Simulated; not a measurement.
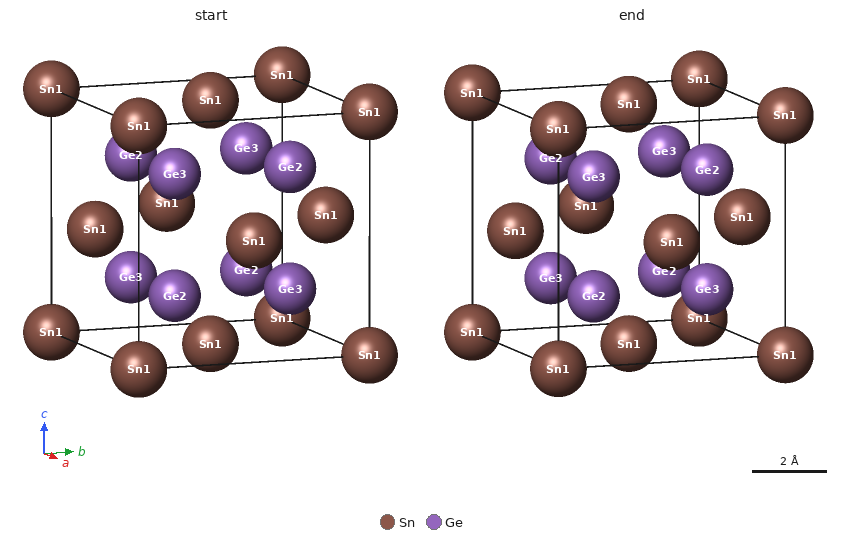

The structure of solid SnGe$_{2}$ (a generated structure, set up in Fm-3m) before (left) and after (right) a relaxation, at one scale.

The picture is a spheres-only view of the conventional cell (4 times the calculation's cell), seen slightly off an axis. Lengths and directions refer to the drawn axes.

Case: relaxed at 3 GPa.

Theory: DFT PBEsol, scalar-relativistic, plane waves, PAW. (plane-wave cutoff 420 eV; k-point mesh 12 × 12 × 12; occupations fermi dirac; smearing width 0.15 eV; target pressure 3 GPa; no spin polarisation; cell and atoms relaxed; force threshold 0.001 eV/Å; at most 60 steps)

### What changed between the two?

After 3 accepted moves (4 points after the start) the energy has risen by 10.7 meV per atom. With the target pressure of 3 GPa, the enthalpy E + pV changes by −11.7 meV per atom. All forces vanish by symmetry, so only the cell relaxes. Pressure: 0.00 GPa at the start and 3.00 GPa at the end. The SCF was repeated once at an unchanged geometry on a basis and grid sized afresh for the cell, which shifted the energy by 0.2 meV per atom at most. No atom moves by more than 0.005 Å relative to the cell. Cell: a = b = c 6.677 → 6.567 Å (−1.6 %). Volume −4.8 %. Near-neighbour distances that change, for instance: Sn1–Ge2 2.891 → 2.844 Å. The space group stays Fm-3m (No. 225).

The PBEsol cell relaxation behind this (3 atoms in its input) took 43 s of wall time on one thread (processor not recorded). The program was a development build.
